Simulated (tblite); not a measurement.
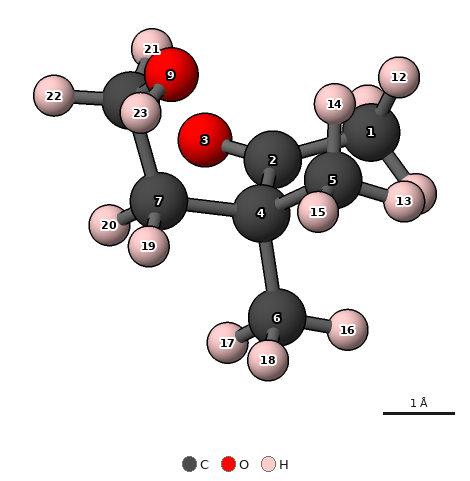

Fig. 1: The input geometry (ball-and-stick view, seen at a tilt; atoms are numbered from 1 in the order of the input). Bond lengths as drawn: C–C 1.52 to 1.56 Å, C–H 1.08 to 1.10 Å, C–O 1.24 to 1.43 Å and H–O 0.97 Å.

# Run report: C$_{7}$H$_{14}$O$_{2}$, geometry relaxation (part 1 of 2)

- system: C$_{7}$H$_{14}$O$_{2}$, SMILES CC(=O)C(C)(C)CCO
- method: GFN2-xTB geometry optimisation, gas phase (tblite 0.8.0)

## Output
```
step      E/eV     max force
  0    -823.01522    2.468
  1    -823.05013    2.913
  2    -823.10076    0.314
  3    -823.10954    0.235
  4    -823.13602    0.177
  5    -823.13973    0.151
  6    -823.14776    0.108
  7    -823.15001    0.107
  8    -823.15261    0.096
  9    -823.15404    0.070
 10    -823.15529    0.061
 11    -823.15612    0.069
 12    -823.15687    0.071
 13    -823.15756    0.062
 14    -823.15833    0.063
 15    -823.15913    0.056
 16    -823.15982    0.066
 17    -823.16039    0.062
 18    -823.16091    0.055
 19    -823.16149    0.059
 20    -823.16218    0.057
 21    -823.16287    0.067
 22    -823.16350    0.058
 23    -823.16402    0.052
 24    -823.16445    0.044
 25    -823.16480    0.046
 26    -823.16510    0.043
 27    -823.16539    0.038
 28    -823.16539    0.038
 29    -823.16551    0.028
 30    -823.16569    0.037
 31    -823.16576    0.049
 32    -823.16591    0.048
 33    -823.16616    0.034
 34    -823.16629    0.035
 35    -823.16643    0.030
 36    -823.16656    0.041
 37    -823.16669    0.034
 38    -823.16682    0.032
 39    -823.16696    0.033
 40    -823.16710    0.028
 41    -823.16722    0.030
 42    -823.16735    0.031
 43    -823.16752    0.036
 44    -823.16771    0.033
 45    -823.16788    0.031
 46    -823.16802    0.024
 47    -823.16816    0.029
 48    -823.16832    0.033
 49    -823.16848    0.032
 50    -823.16863    0.029
 51    -823.16878    0.030
 52    -823.16896    0.031
 53    -823.16913    0.029
 54    -823.16927    0.025
 55    -823.16942    0.025
 56    -823.16958    0.032
 57    -823.16977    0.034
 58    -823.16995    0.026
 59    -823.17008    0.023
 60    -823.17016    0.017
 61    -823.17023    0.021
 62    -823.17030    0.020
 63    -823.17038    0.025
 64    -823.17046    0.028
 65    -823.17057    0.023
 66    -823.17070    0.027
 67    -823.17086    0.025
 68    -823.17100    0.027
 69    -823.17111    0.026
 70    -823.17122    0.029
 71    -823.17133    0.027
 72    -823.17147    0.026
 73    -823.17158    0.025
 74    -823.17165    0.022
 75    -823.17172    0.018
 76    -823.17179    0.018
 77    -823.17188    0.023
 78    -823.17197    0.025
 79    -823.17207    0.022
 80    -823.17220    0.023
 81    -823.17233    0.026
 82    -823.17244    0.024
 83    -823.17253    0.020
 84    -823.17262    0.019
 85    -823.17271    0.028
 86    -823.17281    0.021
 87    -823.17290    0.023
 88    -823.17301    0.024
 89    -823.17313    0.024
 90    -823.17325    0.027
 91    -823.17334    0.023
 92    -823.17342    0.018
 93    -823.17351    0.020
 94    -823.17359    0.017
 95    -823.17364    0.016
 96    -823.17367    0.012
 97    -823.17369    0.012
 98    -823.17372    0.014
 99    -823.17376    0.016
100    -823.17379    0.018
101    -823.17381    0.020
102    -823.17385    0.016
103    -823.17390    0.019
104    -823.17398    0.021
105    -823.17405    0.015
106    -823.17411    0.014
107    -823.17415    0.016
108    -823.17420    0.019
109    -823.17426    0.018
110    -823.17431    0.014
111    -823.17435    0.010
112    -823.17437    0.013
113    -823.17439    0.011
114    -823.17440    0.010
115    -823.17442    0.008
116    -823.17443    0.007
117    -823.17444    0.006
118    -823.17445    0.005
119    -823.17446    0.006
120    -823.17446    0.007
121    -823.17447    0.007
122    -823.17449    0.007
123    -823.17450    0.007
124    -823.17451    0.006
125    -823.17452    0.007
126    -823.17453    0.006
127    -823.17453    0.007
128    -823.17454    0.005
129    -823.17454    0.004
```

## Trajectory as extended XYZ (Å, eV, eV/Å), 12 frames, from step=0 to step=129
```
23
Properties=species:S:1:pos:R:3:forces:R:3 step=0 energy=-823.01522
C     2.4540   -0.7414    0.2173   -0.6070   0.0830   0.0290
C     1.2943    0.1627    0.6106    0.4720   1.0790   2.0150
O     1.3738    0.7976    1.6750   -0.4350  -1.1320  -2.1490
C     0.0934    0.3011   -0.3413   -0.1760  -0.3200   0.5130
C    -0.2101   -1.0301   -1.0443   -0.0280  -0.0480  -0.3460
C     0.4631    1.3564   -1.3846    0.3300   0.5780   0.0430
C    -1.1458    0.8103    0.4511    0.4530   0.3680   0.2600
C    -1.6730   -0.1344    1.5359   -0.5810  -0.2970  -0.5730
O    -2.3982   -1.2163    0.9465   -0.0820   0.2950   0.2730
H     2.7900   -0.4814   -0.7796   -0.0120  -0.1750  -0.1460
H     3.2741   -0.6007    0.9137   -0.0280   0.0390   0.0900
H     2.1304   -1.7878    0.2596    0.1020   0.2880  -0.1530
H     0.5757   -1.2862   -1.7563   -0.0010   0.1470   0.0030
H    -0.2799   -1.8652   -0.3513   -0.2290   0.1880   0.1010
H    -1.1493   -0.9578   -1.6141    0.3230  -0.0050   0.3230
H     1.3403    1.0559   -1.9560   -0.0660  -0.0800  -0.0240
H     0.7160    2.3167   -0.9028   -0.2040  -0.3810  -0.1300
H    -0.3584    1.5258   -2.0814    0.0470  -0.0650   0.1160
H    -1.9549    1.0244   -0.2513    0.0290  -0.0700  -0.0490
H    -0.8883    1.7612    0.9452    0.0900  -0.2720  -0.1730
H    -0.8826   -0.5530    2.1511    0.1440  -0.1340  -0.1260
H    -2.3642    0.3997    2.1994    0.1310   0.1940   0.0410
H    -3.2053   -0.8303    0.5677    0.3290  -0.2790   0.0590
23
Properties=species:S:1:pos:R:3:forces:R:3 step=11 energy=-823.15612
C     2.4237   -0.7203    0.2143    0.0020  -0.0060  -0.0060
C     1.2891    0.1798    0.6284   -0.0320   0.0220   0.0120
O     1.3363    0.8130    1.6539    0.0010   0.0370   0.0270
C     0.0987    0.2892   -0.3264   -0.0280   0.0080  -0.0320
C    -0.2053   -1.0260   -1.0398    0.0150  -0.0250  -0.0130
C     0.4780    1.3548   -1.3699    0.0200   0.0030   0.0040
C    -1.1295    0.8060    0.4430    0.0060   0.0080   0.0090
C    -1.6824   -0.1410    1.5130   -0.0090   0.0000  -0.0030
O    -2.4163   -1.2310    1.0033    0.0150  -0.0270  -0.0040
H     2.7579   -0.4954   -0.7938   -0.0210   0.0220  -0.0430
H     3.2499   -0.5885    0.9071    0.0320  -0.0100   0.0190
H     2.1002   -1.7574    0.2399   -0.0240  -0.0190   0.0170
H     0.5849   -1.2757   -1.7421    0.0150  -0.0420  -0.0190
H    -0.3188   -1.8384   -0.3288   -0.0680  -0.0080   0.0100
H    -1.1345   -0.9315   -1.5982    0.0190  -0.0090   0.0010
H     1.3449    1.0438   -1.9483   -0.0060   0.0020  -0.0110
H     0.7098    2.3001   -0.8837   -0.0130  -0.0010  -0.0110
H    -0.3557    1.5070   -2.0537    0.0490   0.0190   0.0080
H    -1.9239    1.0349   -0.2740    0.0050   0.0040   0.0290
H    -0.8415    1.7322    0.9419   -0.0230   0.0120   0.0150
H    -0.8709   -0.5784    2.0973    0.0130   0.0110  -0.0270
H    -2.3130    0.4455    2.1963   -0.0070  -0.0140   0.0240
H    -3.1864   -0.8955    0.5303    0.0410   0.0130  -0.0040
23
Properties=species:S:1:pos:R:3:forces:R:3 step=23 energy=-823.16402
C     2.4050   -0.7133    0.2179    0.0080  -0.0210  -0.0210
C     1.2766    0.1956    0.6320    0.0500  -0.0130  -0.0030
O     1.3264    0.8488    1.6450    0.0210  -0.0150  -0.0140
C     0.0900    0.2927   -0.3307    0.0270  -0.0180   0.0300
C    -0.2178   -1.0288   -1.0348    0.0050  -0.0050  -0.0090
C     0.4886    1.3551   -1.3701   -0.0030   0.0000   0.0060
C    -1.1329    0.8102    0.4458   -0.0170  -0.0040  -0.0010
C    -1.6654   -0.1499    1.5137    0.0020  -0.0060   0.0140
O    -2.3885   -1.2459    1.0015    0.0090   0.0000   0.0010
H     2.7142   -0.4956   -0.8008    0.0200   0.0080  -0.0010
H     3.2505   -0.5894    0.8912   -0.0470   0.0180  -0.0030
H     2.0704   -1.7473    0.2511   -0.0060  -0.0110   0.0400
H     0.5898   -1.3239   -1.6988    0.0250   0.0150  -0.0070
H    -0.3923   -1.8245   -0.3162   -0.0280   0.0220   0.0120
H    -1.1179   -0.9185   -1.6358   -0.0060   0.0160  -0.0090
H     1.3591    1.0410   -1.9408   -0.0030  -0.0230  -0.0080
H     0.7240    2.2956   -0.8778   -0.0070   0.0250   0.0020
H    -0.3323    1.5212   -2.0636   -0.0130   0.0070  -0.0110
H    -1.9345    1.0399   -0.2604   -0.0280   0.0160  -0.0130
H    -0.8442    1.7337    0.9497   -0.0140   0.0070  -0.0050
H    -0.8386   -0.5781    2.0821    0.0040  -0.0160   0.0090
H    -2.2976    0.4166    2.2126   -0.0010   0.0100  -0.0030
H    -3.1369   -0.9079    0.4973    0.0030  -0.0130  -0.0050
23
Properties=species:S:1:pos:R:3:forces:R:3 step=35 energy=-823.16643
C     2.4055   -0.7191    0.2175   -0.0050  -0.0070   0.0000
C     1.2822    0.1968    0.6282   -0.0230  -0.0110  -0.0160
O     1.3394    0.8506    1.6402    0.0010   0.0110  -0.0010
C     0.0905    0.2969   -0.3287   -0.0140   0.0010  -0.0140
C    -0.2198   -1.0225   -1.0367   -0.0020   0.0010  -0.0060
C     0.4864    1.3584   -1.3713   -0.0030  -0.0020   0.0050
C    -1.1361    0.8109    0.4477    0.0050  -0.0080  -0.0040
C    -1.6638   -0.1516    1.5166    0.0030  -0.0010  -0.0020
O    -2.3830   -1.2518    1.0077    0.0120  -0.0040  -0.0100
H     2.7190   -0.5137   -0.8022    0.0070   0.0050  -0.0060
H     3.2455   -0.5845    0.8938    0.0110  -0.0010   0.0000
H     2.0697   -1.7520    0.2668   -0.0090  -0.0120   0.0230
H     0.5953   -1.3273   -1.6877    0.0110   0.0130   0.0080
H    -0.4168   -1.8136   -0.3189   -0.0100   0.0110   0.0030
H    -1.1089   -0.9024   -1.6528    0.0030   0.0150  -0.0030
H     1.3539    1.0362   -1.9432   -0.0120   0.0110   0.0020
H     0.7239    2.3013   -0.8830    0.0010  -0.0070  -0.0070
H    -0.3361    1.5245   -2.0644    0.0050  -0.0050   0.0130
H    -1.9399    1.0382   -0.2589    0.0090  -0.0060   0.0040
H    -0.8547    1.7371    0.9518    0.0040  -0.0090  -0.0120
H    -0.8340   -0.5780    2.0826   -0.0060   0.0030   0.0160
H    -2.2978    0.4138    2.2150    0.0050   0.0000   0.0020
H    -3.1254   -0.9209    0.4899    0.0060   0.0000   0.0050
23
Properties=species:S:1:pos:R:3:forces:R:3 step=46 energy=-823.16802
C     2.4042   -0.7312    0.2261   -0.0110   0.0050   0.0020
C     1.2855    0.1983    0.6234   -0.0080  -0.0150  -0.0060
O     1.3464    0.8623    1.6288    0.0090   0.0000  -0.0140
C     0.0927    0.2998   -0.3319   -0.0070  -0.0130   0.0110
C    -0.2201   -1.0129   -1.0480    0.0070  -0.0050  -0.0010
C     0.4792    1.3650   -1.3733   -0.0030  -0.0060   0.0150
C    -1.1330    0.8076    0.4488   -0.0050  -0.0080   0.0050
C    -1.6588   -0.1525    1.5217    0.0000   0.0050  -0.0020
O    -2.3666   -1.2611    1.0141    0.0110   0.0050   0.0000
H     2.7173   -0.5486   -0.7987   -0.0110   0.0020   0.0110
H     3.2471   -0.5853    0.8977   -0.0080  -0.0050  -0.0110
H     2.0653   -1.7625    0.3005   -0.0120   0.0170   0.0110
H     0.6072   -1.3238   -1.6798   -0.0010  -0.0190  -0.0050
H    -0.4449   -1.8007   -0.3351    0.0030  -0.0050  -0.0080
H    -1.0931   -0.8762   -1.6839    0.0110  -0.0040   0.0000
H     1.3403    1.0441   -1.9551   -0.0050   0.0130   0.0020
H     0.7200    2.3067   -0.8852    0.0060   0.0030  -0.0060
H    -0.3530    1.5289   -2.0551    0.0170   0.0160  -0.0050
H    -1.9393    1.0255   -0.2577    0.0030   0.0160   0.0100
H    -0.8530    1.7371    0.9472   -0.0170  -0.0080  -0.0020
H    -0.8331   -0.5701    2.1007    0.0030   0.0150  -0.0110
H    -2.3035    0.4140    2.2095    0.0100  -0.0020   0.0030
H    -3.1116   -0.9375    0.4953    0.0070  -0.0070   0.0000
23
Properties=species:S:1:pos:R:3:forces:R:3 step=58 energy=-823.16995
C     2.3857   -0.7462    0.2379   -0.0030   0.0010   0.0030
C     1.2804    0.2057    0.6163    0.0140  -0.0050   0.0090
O     1.3528    0.8949    1.6043    0.0050  -0.0130  -0.0220
C     0.0877    0.3011   -0.3393    0.0120  -0.0070   0.0040
C    -0.2177   -1.0088   -1.0652   -0.0030  -0.0010   0.0030
C     0.4757    1.3761   -1.3702    0.0020   0.0060   0.0010
C    -1.1365    0.8061    0.4455   -0.0010  -0.0070   0.0030
C    -1.6470   -0.1513    1.5262   -0.0020  -0.0100   0.0190
O    -2.3338   -1.2784    1.0325    0.0050  -0.0070  -0.0100
H     2.6888   -0.5974   -0.7955   -0.0090  -0.0130   0.0200
H     3.2385   -0.5908    0.8948   -0.0180   0.0000  -0.0050
H     2.0331   -1.7697    0.3503    0.0020   0.0160  -0.0070
H     0.6246   -1.3354   -1.6692   -0.0120   0.0170  -0.0060
H    -0.4752   -1.7948   -0.3612    0.0020   0.0110   0.0090
H    -1.0671   -0.8612   -1.7301    0.0050   0.0000   0.0060
H     1.3330    1.0602   -1.9600   -0.0010  -0.0070  -0.0010
H     0.7248    2.3096   -0.8712    0.0050   0.0120   0.0040
H    -0.3577    1.5566   -2.0458    0.0060   0.0030  -0.0120
H    -1.9481    1.0244   -0.2540   -0.0060  -0.0040  -0.0040
H    -0.8550    1.7353    0.9431   -0.0090   0.0090  -0.0100
H    -0.8135   -0.5443    2.1099    0.0220  -0.0130  -0.0010
H    -2.3007    0.4088    2.2099   -0.0120   0.0210   0.0030
H    -3.0776   -0.9735    0.5011   -0.0020  -0.0100  -0.0030
```

Cost: the GFN2-xTB geometry optimisation behind this (23 atoms in its input) took 0.92 s on one thread of Arm Neoverse V1. The host was shared, so the time is rough.
